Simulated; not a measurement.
## Single-point calculation, with input and output: BSiH₄OF (charge +1)

System: BSiH₄OF, charge +1, multiplicity 2.
Method: wB97M-V/def2-SVP, UKS.

The geometry was optimised with PBE0/def2-SVP.

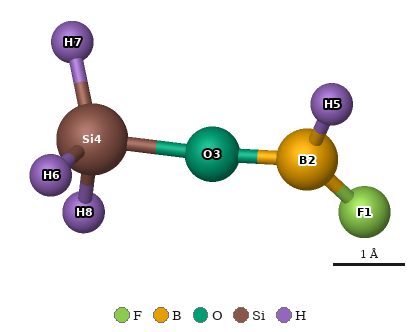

Fig. 1: The structure (ball-and-stick view, seen at a tilt; atoms are numbered from 1 in the order of the input).

Input:
```yaml
crystal:
  periodic: [false, false, false]
  atoms:
    - {symbol: F, position_ang: [-1.077440, -2.115406, 1.228037]}
    - {symbol: B, position_ang: [-0.776305, -0.868168, 1.193612]}
    - {symbol: O, position_ang: [-0.139137, -0.217918, 0.200004]}
    - {symbol: Si, position_ang: [0.656126, 0.746158, -0.967041]}
    - {symbol: H, position_ang: [-1.039502, -0.059746, 2.102265]}
    - {symbol: H, position_ang: [-0.318410, 1.715567, -1.515134]}
    - {symbol: H, position_ang: [1.944458, 1.200687, -0.398462]}
    - {symbol: H, position_ang: [0.842211, -0.458373, -1.898881]}
basis:
  gaussian:
    orbitals: def2-SVP
total_charge: 1
magnetization:
  spin_polarized: true
  initial_magnetization: 1
hamiltonian:
  xc: {name: wB97M-V}
```

Run on 1 thread of Intel Xeon (Granite Rapids), 32 GiB of memory available, shared host.

Launch command:
```bash
dft run in.yaml --threads 1 --pin off --max-ram 3480MiB --events-out events.jsonl --progress --plain --runs-dir runs
```

Output:
```
Functional definition: wB97M-V
  name "wB97M-V"
  parameter omega = 0.3/bohr
  parameter cx = 0.15
  parameter cx01 = 1.007
  parameter cx10 = 0.259
  parameter css00 = 0.443
  parameter css04 = -1.437
  parameter css10 = -4.535
  parameter css20 = -3.390
  parameter css43 = 4.278
  parameter cos00 = 1.000
  parameter cos10 = 1.358
  parameter cos20 = 2.924
  parameter cos21 = -8.812
  parameter cos60 = -1.390
  parameter cos61 = 9.142
  parameter b = 6.0
  parameter c = 0.01
  gx(w, u) = 1 - cx + cx01*u + cx10*w
  gss(w, u) = css00 + css04*u^4 + css10*w + css20*w^2 + css43*w^4*u^3
  gos(w, u) = cos00 + cos10*w + (cos20 + cos21*u)*w^2 + (cos60 + cos61*u)*w^6
  exchange = spin_sum(e_x_unif_sr(omega)*gx(b97_w, b97_u_x)) + cx*exact_x_sr(omega) + exact_x_lr(omega)
  correlation = spin_sum(e_c_pw_mod_same_spin*gss(b97_w, b97_u_same))
      + integral(e_c_pw_mod_opposite_spin*gos(b97_w_opposite, b97_u_opposite)) + vv10(b, c)
767 factors; integrals over basis functions are off by at most 1.2e-3 eV
240 factors; integrals over basis functions are off by at most 1.2e-5 eV
mean field evaluation 1: about -13354.4469 eV, gradient 5.4e1 eV
mean field evaluation 2: about -13345.6417 eV, gradient 7.5e1 eV
mean field evaluation 4: about -13365.9812 eV, gradient 5.8e0 eV
mean field evaluation 8: about -13366.2344 eV, gradient 9.3e-1 eV
mean field evaluation 16: about -13366.2595 eV, gradient 5.4e-3 eV
mean field -13366.25946193 eV, -491.2009752500 hartree, gradient 4.3e-5 eV, S^2 0.756703; 2 other end points of the search recorded, 0 dependent functions left out
reference -13366.25950273 eV, -491.2009767491 hartree; 20, 19 occupied and 60, 61 virtual orbitals, 767 factors
Total energy: -13366.25950273 eV, -491.2009767491 hartree
```

Key numbers:

- outcome: converged
- total energy: −491.200977 hartree
- basis functions: 80
- ⟨S²⟩: 0.757
- SCF solution under orbital rotations: stable
- wall time: 8.7 s
- peak memory: 0.34 GiB
